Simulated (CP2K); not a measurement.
**B2H3OF (SMILES OBBF): AM1**

Aim: the vertical ionisation energy of B2H3OF at AM1, from 2 runs. 

The results are computed with CP2K 2026.2.

3 further runs of the same task are left out: 3 set aside as unsound or not needed.

### Step 1. Starting point

B2H3OF: 7 atoms, total charge 0, spin state singlet. As SMILES, `OBBF`. Geometry: relaxed at GFN2-xTB. This is one conformer, not always the lowest.

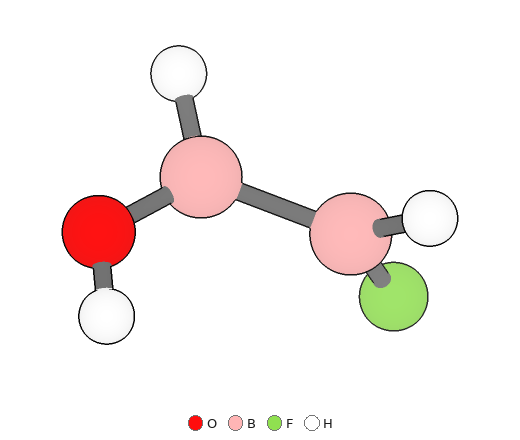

The structure, seen from a chosen angle (oxygen red, boron pink, fluorine green, hydrogen white).

### Step 2. Energy and forces at AM1

molecule.pdb reads:

```
HETATM    1 O    MOL A   1      -1.191   1.162  -0.203  1.00  0.00           O
HETATM    2 B    MOL A   1       0.009   0.692   0.148  1.00  0.00           B
HETATM    3 B    MOL A   1       0.578  -0.896   0.068  1.00  0.00           B
HETATM    4 F    MOL A   1       1.260  -1.359  -0.968  1.00  0.00           F
HETATM    5 H    MOL A   1      -1.825   0.557  -0.591  1.00  0.00           H
HETATM    6 H    MOL A   1       0.700   1.537   0.607  1.00  0.00           H
HETATM    7 H    MOL A   1       0.468  -1.694   0.938  1.00  0.00           H
END
```

calc.inp reads:

```
&force_eval
  method QUICKSTEP
  &dft
    charge 0
    multiplicity 1
    ! Quickstep
    &qs
      method AM1
      eps_default 1.0E-10
      &se
        &coulomb
          cutoff [angstrom] 50
          rc_range [angstrom] 0
        &end coulomb
        &exchange
          cutoff [angstrom] 50
          rc_range [angstrom] 0
        &end exchange
      &end se
    &end qs
    ! cluster boundary conditions
    &poisson
      periodic NONE
      poisson_solver ANALYTIC
    &end poisson
    ! self-consistent field
    &scf
      scf_guess ATOMIC
      eps_scf 1.0E-06
      max_scf 150
      added_mos 8
      &diagonalization
        algorithm STANDARD
      &end diagonalization
      &mixing
        method DIRECT_P_MIXING
        alpha 0.4
      &end mixing
    &end scf
    ! extra output
    &print
      &moments
        periodic F
        reference COM
        max_moment 1
      &end moments
      &mo ON
        energies T
        occupation_numbers T
        ndigits 6
        &each
          qs_scf 0
        &end each
        add_last NUMERIC
      &end mo
      &hirshfeld OFF
      &end hirshfeld
    &end print
  &end dft
  ! atoms, cell and kinds
  &subsys
    ! box in angstrom
    &cell
      abc [angstrom] 13.1 13.2 11.9
      periodic NONE
    &end cell
    &topology
      coord_file_name molecule.pdb
      coord_file_format PDB
      conn_file_format OFF
      &center_coordinates
      &end center_coordinates
    &end topology
  &end subsys
  &print
    &forces ON
    &end forces
  &end print
&end force_eval

&global
  project_name calc
  run_type ENERGY_FORCE
  print_level MEDIUM
&end global
```

Started as:

```console
$ OMP_NUM_THREADS=1 cp2k.psmp calc.inp > calc.out
```

What it wrote:

```text
CP2K| version string:                                       CP2K version 2026.2
[...]
 GLOBAL| Method name                                                        CP2K
[...]
 GLOBAL| Run type                                                   ENERGY_FORCE
[...]
                             - Atoms:                                          7
[...]
                             - Spherical basis functions:                     19
[...]
 Number of electrons:                                                         22
[...]
     1 P_Mix/Diag. 0.40E+00    0.0     0.59056475       -31.0527909788 -3.11E+01
[...]
    15 DIIS/Diag.  0.19E-06    0.0     0.00000050       -36.3248310917 -1.97E-11
  *** SCF run converged in    15 steps ***
  Core-core repulsion energy [eV]:                           1119.71519871935880
  Core Hamiltonian energy [eV]:                             -1613.25779214331965
  Two-electron integral energy [eV]:                         -989.81265787541702
  Electronic energy [eV]:                                   -2108.16412108102850
  Total energy [eV]:                                         -988.44892236166947
  Atomic reference energy [eV]:                               981.96287044227870
  Heat of formation [kcal/mol]:                              -149.57192237784832
[...]
 SE_DIPOLE| Moment [Debye]          1.03164879       0.61238309       0.06912412
 SE_DIPOLE| Derivative [a.u.]       0.00000000       0.00000000       0.00000000
 ENERGY| Total FORCE_EVAL ( QS ) energy [hartree]            -36.324831091731554
 FORCES| Atomic forces [hartree/bohr]
 FORCES|   Atom     x               y               z               |f|
 FORCES|      1  7.95906988E-03  8.95294936E-03  5.39356692E-03   1.31374526E-02
 FORCES|      2 -8.17546348E-03 -3.50672608E-02 -1.17516423E-02   3.78768013E-02
 FORCES|      3  1.05622061E-02  1.29898230E-02 -3.79894073E-02   4.15149463E-02
 FORCES|      4 -2.09731693E-02  2.02424995E-02  2.77197170E-02   4.02245613E-02
 FORCES|      5  1.00289098E-02 -1.00358202E-02  1.65900219E-03   1.42845723E-02
 FORCES|      6  4.83930839E-03  4.83610476E-03  3.49083575E-03   7.68067374E-03
 FORCES|      7 -4.24086136E-03 -1.91829556E-03  1.14779276E-02   1.23857816E-02
 FORCES| Sum     7.56339436E-16  8.32667268E-17  1.11022302E-16
 FORCES| Total atomic force                                       7.68965956E-16
[...]
```

Wall time 0.22 s (1 thread of Arm Neoverse V2, shared host).

### Step 3. The doublet cation

molecule.pdb is that of step 2.

run.inp reads:

```
&GLOBAL
 PROJECT run
 RUN_TYPE ENERGY_FORCE
 PRINT_LEVEL MEDIUM
&END GLOBAL

&FORCE_EVAL
 METHOD QUICKSTEP
 &DFT
  CHARGE 1
  MULTIPLICITY 2
  UNRESTRICTED_KOHN_SHAM T
  &QS
   METHOD AM1
   EPS_DEFAULT 1.0E-10
   &SE
    &COULOMB
     CUTOFF [angstrom] 50
     RC_RANGE [angstrom] 0
    &END COULOMB
    &EXCHANGE
     CUTOFF [angstrom] 50
     RC_RANGE [angstrom] 0
    &END EXCHANGE
   &END SE
  &END QS
  ! cluster boundary conditions
  &POISSON
   PERIODIC NONE
   POISSON_SOLVER ANALYTIC
  &END POISSON
  &SCF
   SCF_GUESS ATOMIC
   EPS_SCF 1.0E-06
   MAX_SCF 100
   &DIAGONALIZATION
    ALGORITHM STANDARD
   &END DIAGONALIZATION
   &MIXING
    METHOD DIRECT_P_MIXING
    ALPHA 0.4
   &END MIXING
  &END SCF
  &PRINT
   &MOMENTS
    PERIODIC F
    REFERENCE COM
    MAX_MOMENT 1
   &END MOMENTS
   &MO ON
    ENERGIES T
    OCCUPATION_NUMBERS T
    NDIGITS 6
    &EACH
     QS_SCF 0
    &END EACH
    ADD_LAST NUMERIC
   &END MO
   &HIRSHFELD OFF
   &END HIRSHFELD
  &END PRINT
 &END DFT
 ! structure
 &SUBSYS
  ! vacuum box
  &CELL
   ABC 13.1 13.2 11.9
   PERIODIC NONE
  &END CELL
  &TOPOLOGY
   COORD_FILE_NAME molecule.pdb
   COORD_FILE_FORMAT PDB
   CONN_FILE_FORMAT OFF
   &CENTER_COORDINATES
   &END CENTER_COORDINATES
  &END TOPOLOGY
 &END SUBSYS
 ! extra output
 &PRINT
  &FORCES ON
  &END FORCES
 &END PRINT
&END FORCE_EVAL
```

Started as:

```console
$ OMP_NUM_THREADS=1 cp2k.psmp run.inp > run.out
```

What it wrote:

```text
CP2K| version string:                                       CP2K version 2026.2
[...]
 GLOBAL| Method name                                                        CP2K
[...]
 GLOBAL| Run type                                                   ENERGY_FORCE
[...]
                             - Atoms:                                          7
[...]
                             - Spherical basis functions:                     19
[...]
 Number of electrons:                                                         11
[...]
     1 P_Mix/Diag. 0.40E+00    0.0     0.36367035       -30.5346203254 -3.05E+01
[...]
    16 DIIS/Diag.  0.38E-06    0.0     0.00000093       -35.9677590938 -3.64E-11
  *** SCF run converged in    16 steps ***
  Core-core repulsion energy [eV]:                           1119.71519871935880
  Core Hamiltonian energy [eV]:                             -1582.76699556332596
  Two-electron integral energy [eV]:                        -1031.36140463570177
  Electronic energy [eV]:                                   -2098.44769788117674
  Total energy [eV]:                                         -978.73249916181805
  Atomic reference energy [eV]:                               981.96287044227870
  Heat of formation [kcal/mol]:                                74.49413733001165
[...]
 SE_DIPOLE| Moment [Debye]          0.64126997       0.69146510      -2.04575164
 SE_DIPOLE| Derivative [a.u.]       0.00000000       0.00000000       0.00000000
 ENERGY| Total FORCE_EVAL ( QS ) energy [hartree]            -35.967759093813555
 FORCES| Atomic forces [hartree/bohr]
 FORCES|   Atom     x               y               z               |f|
 FORCES|      1  5.51399902E-02 -2.82420964E-02  1.30380871E-02   6.33089744E-02
 FORCES|      2 -7.84486351E-02  3.28507599E-02 -1.76381196E-02   8.68588742E-02
 FORCES|      3  6.20300055E-02 -4.09168936E-02 -8.83684308E-02   1.15459488E-01
 FORCES|      4 -4.39472747E-02  4.03749073E-02  5.90700418E-02   8.39688390E-02
 FORCES|      5 -6.35067275E-03 -3.39876723E-03 -2.19237557E-03   7.52922132E-03
 FORCES|      6  2.38233937E-02  3.07098904E-03  9.16367024E-03   2.57091018E-02
 FORCES|      7 -1.22468069E-02 -3.73889901E-03  2.69271269E-02   2.98166700E-02
 FORCES| Sum    -1.38777878E-16  4.99600361E-16 -8.18789481E-16
 FORCES| Total atomic force                                       9.69162543E-16
[...]
```

It took 0.22 s on 1 thread of Arm Neoverse V2, shared host.

### Step 4. What came out

Level: AM1.

| quantity | value |
| --- | --- |
| singlet B2H3OF: total energy | -36.32483 Eh |
| singlet B2H3OF: dipole moment | 1.20 D |
| singlet B2H3OF: HOMO energy | -9.94 eV |
| singlet B2H3OF: LUMO energy | 1.52 eV |
| singlet B2H3OF: HOMO–LUMO gap | 11.46 eV |
| singlet B2H3OF: heat of formation at this unrelaxed shape | -149.6 kcal/mol |
| singlet B2H3OF: largest force on an atom | 2.135 eV/Å |
| doublet cation: total energy | -35.96776 Eh |
| doublet cation: HOMO energy (highest over α and β) | -16.88 eV |
| doublet cation: heat of formation at this unrelaxed shape | 74.5 kcal/mol |
| doublet cation: largest force on an atom | 5.937 eV/Å |
| vertical ionisation energy (to the doublet cation) | 9.716 eV |

What this shows: Removing an electron at fixed nuclei costs 9.72 eV (224 kcal/mol). The largest force (singlet B2H3OF) is 2.13 eV/Å: the shape isn't a stationary point for this species at this level.
